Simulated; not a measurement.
Geometry relaxation, with input and output: InNH₂F₂ (charge −1)

The run: geometry relaxation of InNH₂F₂, charge −1, multiplicity 2. Method and program: r2SCAN/def2-SVP, UKS, core potentials def2-SVP.

The geometry comes from this level: PBE0-D4/def2-TZVP. Figures and captions count atoms from 1; the log counts them from 0 in places.

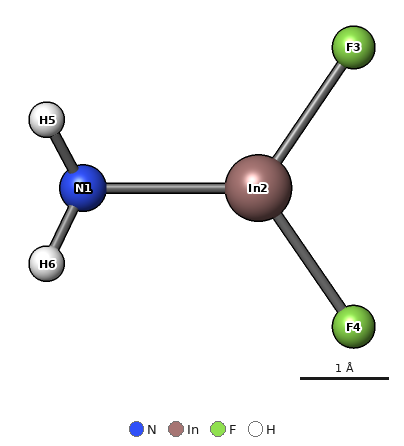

Figure 1. The structure as given in the input (ball-and-stick view, seen on its broad side; atoms are numbered from 1 in the order of the input). Sticks mark near contacts.

Summary:

```tsv
quantity	value
outcome	converged
total energy	−445.623632 hartree
basis functions	78
largest force	0.009 eV/Å
⟨S²⟩	0.755
SCF solution under orbital rotations	stable
hardware	1 thread of Arm Neoverse V2, 24 GiB of memory available, shared host
wall time	63 s
peak memory	0.2 GiB
```

Input:
```yaml
basis:
  gaussian:
    orbitals: def2-SVP
crystal:
  periodic: [false, false, false]
  atoms:
    - symbol: N
      position_ang: [-0.259900, 1.155100, -0.280600]
    - symbol: In
      position_ang: [0.271400, -0.745700, 0.029100]
    - symbol: F
      position_ang: [1.862900, -1.284900, 0.989000]
    - symbol: F
      position_ang: [-0.617400, -2.265700, -0.773500]
    - symbol: H
      position_ang: [0.031700, 1.791300, 0.449400]
    - symbol: H
      position_ang: [-1.246600, 1.285900, -0.459500]
total_charge: -1
magnetization:
  spin_polarized: true
  initial_magnetization: 1
hamiltonian:
  xc: {name: r2SCAN}
relax: {}
```

Launched with:
```bash
dft run run.yaml --threads 1 --pin off --max-ram 3480MiB --events-out events.jsonl --progress --plain --runs-dir runs
```

Log:
```
The last accepted step is kept in runs//last_step.txt (removed where the run ends without a failure and the disk answers)
Functional definition: r2SCAN
  name "r2SCAN"
  parameter k0 = 0.174
  parameter k1 = 0.065
  parameter a1 = 4.9479
  exchange = r2scan_x(k0 = k0, k1 = k1, a1 = a1)
  correlation = r2scan_c
900 factors; their error is unknown
mean field evaluation 1: about -12120.2066 eV, gradient 3.2e1 eV
mean field evaluation 2: about -12082.3227 eV, gradient 7.9e1 eV
mean field evaluation 4: about -12124.3217 eV, gradient 1.0e1 eV
mean field evaluation 8: about -12124.6768 eV, gradient 1.8e-1 eV
mean field evaluation 16: about -12124.6420 eV, gradient 8.1e-4 eV
mean field -12124.64202478 eV, -445.5723760331 hartree, gradient 5.5e-5 eV, S^2 0.753986; 3 other end points of the search recorded, 0 dependent functions left out
the calculation of the forces begins
reference -12124.64204564 eV, -445.5723767996 hartree; 25, 24 occupied and 53, 54 virtual orbitals, 900 factors
relax step   1: F+E_penalty+E_count = -12124.64202478 eV  Δ(F+E_penalty+E_count) = +0.000e0 eV  max|allowed force component| = 2.170e0 eV/Å  Δτ_max = 0.0000 Å  (55 SCF iters, accepted)
these checks for a lower state are left out or cut short: starts, cluster_reference, orbital_swaps, neighbouring_geometries, increment
900 factors; their error is unknown
mean field evaluation 32: about -12125.4717 eV, gradient 1.6e-1 eV
mean field -12125.47190205 eV, -445.6028734602 hartree, gradient 2.2e-5 eV, S^2 0.754824; 0 other end points of the search recorded, 0 dependent functions left out
the calculation of the forces begins
reference -12125.47192353 eV, -445.6028742495 hartree; 25, 24 occupied and 53, 54 virtual orbitals, 900 factors
relax step   2: F+E_penalty+E_count = -12125.47190205 eV  Δ(F+E_penalty+E_count) = -8.299e-1 eV  max|allowed force component| = 1.519e0 eV/Å  Δτ_max = 0.1955 Å  (36 SCF iters, accepted)
these checks for a lower state are left out or cut short: starts, cluster_reference, orbital_swaps, neighbouring_geometries, increment
900 factors; their error is unknown
mean field -12125.78935991 eV, -445.6145398214 hartree, gradient 1.8e-5 eV, S^2 0.755694; 0 other end points of the search recorded, 0 dependent functions left out
the calculation of the forces begins
reference -12125.78938155 eV, -445.6145406167 hartree; 25, 24 occupied and 53, 54 virtual orbitals, 900 factors
relax step   3: F+E_penalty+E_count = -12125.78935991 eV  Δ(F+E_penalty+E_count) = -3.175e-1 eV  max|allowed force component| = 7.173e-1 eV/Å  Δτ_max = 0.1954 Å  (38 SCF iters, accepted)
these checks for a lower state are left out or cut short: starts, cluster_reference, orbital_swaps, neighbouring_geometries, increment
900 factors; their error is unknown
mean field -12125.94484719 eV, -445.6202538735 hartree, gradient 2.3e-5 eV, S^2 0.755721; 0 other end points of the search recorded, 0 dependent functions left out
the calculation of the forces begins
reference -12125.94486883 eV, -445.6202546688 hartree; 25, 24 occupied and 53, 54 virtual orbitals, 900 factors
relax step   4: F+E_penalty+E_count = -12125.94484719 eV  Δ(F+E_penalty+E_count) = -1.555e-1 eV  max|allowed force component| = 8.266e-1 eV/Å  Δτ_max = 0.1538 Å  (34 SCF iters, accepted)
these checks for a lower state are left out or cut short: starts, cluster_reference, orbital_swaps, neighbouring_geometries, increment
900 factors; their error is unknown
mean field -12126.02558545 eV, -445.6232209499 hartree, gradient 2.0e-5 eV, S^2 0.755336; 0 other end points of the search recorded, 0 dependent functions left out
the calculation of the forces begins
reference -12126.02560697 eV, -445.6232217409 hartree; 25, 24 occupied and 53, 54 virtual orbitals, 900 factors
relax step   5: F+E_penalty+E_count = -12126.02558545 eV  Δ(F+E_penalty+E_count) = -8.074e-2 eV  max|allowed force component| = 3.737e-1 eV/Å  Δτ_max = 0.0864 Å  (34 SCF iters, accepted)
these checks for a lower state are left out or cut short: starts, cluster_reference, orbital_swaps, neighbouring_geometries, increment
900 factors; their error is unknown
mean field evaluation 64: about -12126.0357 eV, gradient 1.7e-5 eV
mean field -12126.03570074 eV, -445.6235926800 hartree, gradient 1.7e-5 eV, S^2 0.755082; 0 other end points of the search recorded, 0 dependent functions left out
the calculation of the forces begins
reference -12126.03572226 eV, -445.6235934708 hartree; 25, 24 occupied and 53, 54 virtual orbitals, 900 factors
relax step   6: F+E_penalty+E_count = -12126.03570074 eV  Δ(F+E_penalty+E_count) = -1.012e-2 eV  max|allowed force component| = 6.118e-2 eV/Å  Δτ_max = 0.0187 Å  (35 SCF iters, accepted)
these checks for a lower state are left out or cut short: starts, cluster_reference, orbital_swaps, neighbouring_geometries, increment
900 factors; their error is unknown
mean field -12126.03668675 eV, -445.6236289150 hartree, gradient 1.3e-5 eV, S^2 0.755110; 0 other end points of the search recorded, 0 dependent functions left out
the calculation of the forces begins
reference -12126.03670827 eV, -445.6236297061 hartree; 25, 24 occupied and 53, 54 virtual orbitals, 900 factors
relax step   7: F+E_penalty+E_count = -12126.03668675 eV  Δ(F+E_penalty+E_count) = -9.860e-4 eV  max|allowed force component| = 2.452e-2 eV/Å  Δτ_max = 0.0114 Å  (34 SCF iters, accepted)
these checks for a lower state are left out or cut short: starts, cluster_reference, orbital_swaps, neighbouring_geometries, increment
900 factors; their error is unknown
mean field -12126.03673655 eV, -445.6236307454 hartree, gradient 2.5e-5 eV, S^2 0.755126; 0 other end points of the search recorded, 0 dependent functions left out
the calculation of the forces begins
reference -12126.03675808 eV, -445.6236315365 hartree; 25, 24 occupied and 53, 54 virtual orbitals, 900 factors
relax step   8: F+E_penalty+E_count = -12126.03673655 eV  Δ(F+E_penalty+E_count) = -4.981e-5 eV  max|allowed force component| = 5.869e-3 eV/Å  Δτ_max = 0.0036 Å  (28 SCF iters, accepted)
900 factors; their error is unknown
mean field evaluation 96: about -12126.0367 eV, gradient 2.8e-4 eV
```

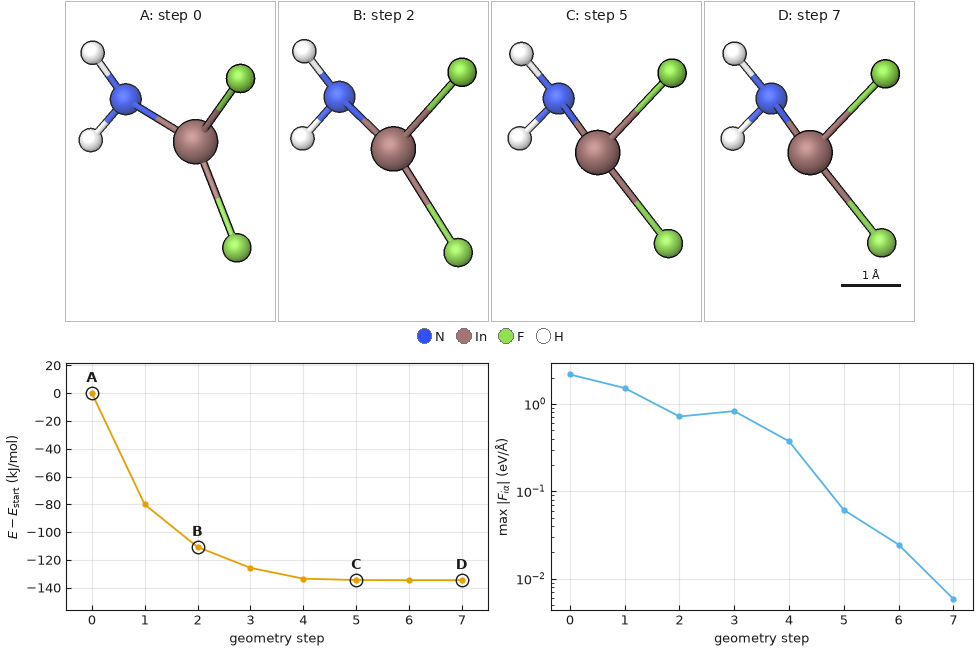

Figure 2. Frames of the relaxation (ball-and-stick view, seen at a tilt) above the curves, on which the letters mark them (the first geometry is step 0 here and step 1 in the log).

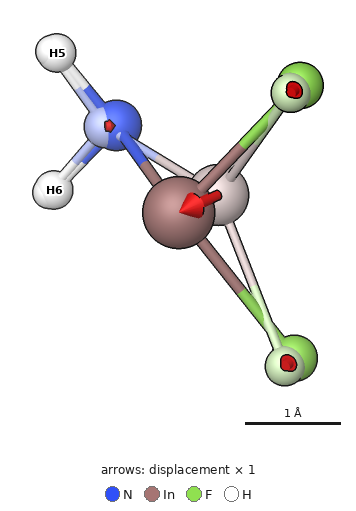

Figure 3. Start (faint) and end (solid) with the displacements as red arrows, at true length (ball-and-stick view, seen at a tilt). The two geometries are laid on each other by the best rigid fit. The atom that moves furthest after the best rigid fit is In2 (0.61 Å). Largest moves by element: In 0.61 Å, F 0.22 Å, N 0.12 Å, H 0.06 Å. Distances before and after: N1–In2 1.998 → 2.181 Å, In2–F3 1.935 → 2.033 Å, N1–H5 1.011 → 1.029 Å. Among the angles that change: N1–In2–F3 124.1° → 105.5°, In2–N1–H5 114.2° → 104.7°, F3–In2–F4 111.4° → 103.4°. After 7 geometry steps the energy has fallen by 134.6 kJ/mol. Largest force component: 2.2 eV/Å at the start, 0.0059 eV/Å at the end. (Atoms are counted from 1 in the order of the input.)

```
mean field -12126.03673655 eV, -445.6236307454 hartree, gradient 2.5e-5 eV, S^2 0.755126; 1 other end points of the search recorded, 0 dependent functions left out
the calculation of the forces begins
reference -12126.03675808 eV, -445.6236315365 hartree; 25, 24 occupied and 53, 54 virtual orbitals, 900 factors
Total energy: -12126.03675808 eV, -445.6236315365 hartree
Atom 0 at    -0.184065     1.116855    -0.366145 Å, force    -0.005082     0.005869     0.003883 eV/Å
Atom 1 at    -0.042337    -0.863540     0.536255 Å, force     0.001144    -0.000031    -0.001590 eV/Å
Atom 2 at     1.943834    -1.191409     0.817258 Å, force    -0.001199     0.000449     0.000301 eV/Å
Atom 3 at    -0.531383    -2.170152    -0.941897 Å, force    -0.000227     0.000836     0.000993 eV/Å
Atom 4 at     0.049693     1.767926     0.396011 Å, force    -0.000251    -0.004724    -0.003877 eV/Å
Atom 5 at    -1.193641     1.276320    -0.487583 Å, force     0.005614    -0.002397     0.000290 eV/Å
Dipole moment:    -0.462015     0.392293     0.431829 e Å
```

Trajectory as extended XYZ (Å, eV, eV/Å), 8 frames, from step=1 to step=8:
```
6
Properties=species:S:1:pos:R:3:forces:R:3 step=1 energy=-12124.64202
N    -0.2599    1.1551   -0.2806    0.1125   1.9012  -1.2159
In    0.2714   -0.7457    0.0291   -0.7365  -0.1053   1.0993
F     1.8629   -1.2849    0.9890    2.1702  -0.5677   0.9256
F    -0.6174   -2.2657   -0.7735   -0.9653  -1.8096  -1.3030
H     0.0317    1.7913    0.4494    0.0604   0.4294   0.4965
H    -1.2466    1.2859   -0.4595   -0.6413   0.1519  -0.0025
6
Properties=species:S:1:pos:R:3:forces:R:3 step=2 energy=-12125.47190
N    -0.2602    1.2100   -0.3107    0.5024   0.5067  -0.9890
In    0.1808   -0.8074    0.1910   -0.8654  -0.5390   1.5188
F     1.9875   -1.3139    0.9876    0.3695   0.0948  -0.3819
F    -0.6278   -2.3481   -0.8709    0.2061   0.0298  -0.4984
H     0.0215    1.8510    0.4338   -0.1297  -0.0554   0.1587
H    -1.2596    1.3445   -0.4769   -0.0830  -0.0369   0.1919
6
Properties=species:S:1:pos:R:3:forces:R:3 step=3 energy=-12125.78936
N    -0.2401    1.2241   -0.3469    0.4523  -0.1896  -0.5312
In    0.0756   -0.8337    0.3536   -0.0701  -0.7149   0.4967
F     2.0359   -1.3030    0.9430   -0.6542   0.2890  -0.5059
F    -0.6047   -2.3473   -0.9335    0.4286   0.7173   0.2634
H     0.0258    1.8503    0.4225   -0.2090  -0.1026   0.0455
H    -1.2505    1.3457   -0.4849    0.0525   0.0008   0.2314
6
Properties=species:S:1:pos:R:3:forces:R:3 step=4 energy=-12125.94485
N    -0.2058    1.1840   -0.3729    0.2548  -0.3952  -0.1391
In   -0.0107   -0.8436    0.4805    0.4250  -0.5950  -0.2671
F     2.0128   -1.2377    0.8799   -0.8266   0.2123  -0.2675
F    -0.5771   -2.2619   -0.9606    0.2962   0.6565   0.5306
H     0.0446    1.7979    0.4135   -0.1897   0.0153  -0.0100
H    -1.2218    1.2972   -0.4866    0.0402   0.1060   0.1532
6
Properties=species:S:1:pos:R:3:forces:R:3 step=5 energy=-12126.02558
N    -0.1871    1.1260   -0.3670    0.0568  -0.1473   0.0019
In   -0.0480   -0.8598    0.5421    0.2908  -0.2449  -0.2732
F     1.9633   -1.1916    0.8264   -0.3737   0.0629  -0.0461
F    -0.5431   -2.1827   -0.9549    0.0856   0.2446   0.2805
H     0.0546    1.7696    0.3986   -0.0753   0.0244  -0.0139
H    -1.1977    1.2745   -0.4913    0.0157   0.0603   0.0508
6
Properties=species:S:1:pos:R:3:forces:R:3 step=6 energy=-12126.03570
N    -0.1815    1.1146   -0.3685   -0.0336   0.0539   0.0177
In   -0.0362   -0.8667    0.5293   -0.0115  -0.0084   0.0209
F     1.9513   -1.1841    0.8278   -0.0290  -0.0066  -0.0272
F    -0.5454   -2.1713   -0.9466    0.0323   0.0176   0.0164
H     0.0451    1.7661    0.3953    0.0612  -0.0124   0.0146
H    -1.1912    1.2773   -0.4834   -0.0194  -0.0441  -0.0424
6
Properties=species:S:1:pos:R:3:forces:R:3 step=7 energy=-12126.03669
N    -0.1830    1.1161   -0.3672   -0.0186   0.0245   0.0127
In   -0.0416   -0.8634    0.5351    0.0061  -0.0138  -0.0010
F     1.9453   -1.1890    0.8194   -0.0125  -0.0009  -0.0049
F    -0.5347   -2.1696   -0.9432    0.0072   0.0069   0.0091
H     0.0491    1.7665    0.3963    0.0089  -0.0084  -0.0079
H    -1.1931    1.2754   -0.4865    0.0089  -0.0083  -0.0079
6
Properties=species:S:1:pos:R:3:forces:R:3 step=8 energy=-12126.03674
N    -0.1841    1.1169   -0.3661   -0.0051   0.0059   0.0039
In   -0.0423   -0.8635    0.5363    0.0011   0.0000  -0.0016
F     1.9438   -1.1914    0.8173   -0.0012   0.0004   0.0003
F    -0.5314   -2.1702   -0.9419   -0.0002   0.0008   0.0010
H     0.0497    1.7679    0.3960   -0.0003  -0.0047  -0.0039
H    -1.1936    1.2763   -0.4876    0.0056  -0.0024   0.0003
```

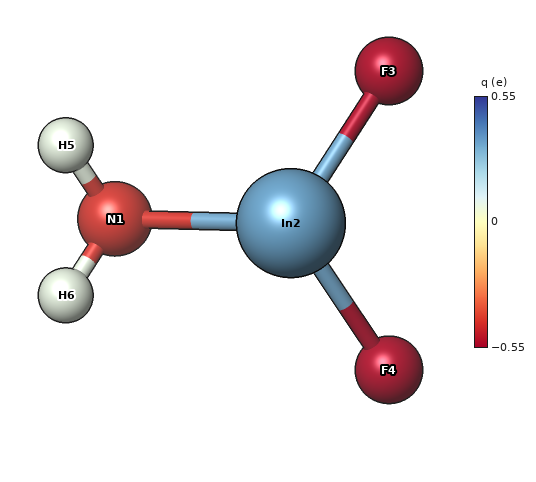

Figure 4. Mulliken charges, as the colour of each atom (ball-and-stick view, seen on its broad side; atoms are numbered from 1 in the order of the input). By element: N −0.44, In +0.34, F −0.52 and H +0.07 e.
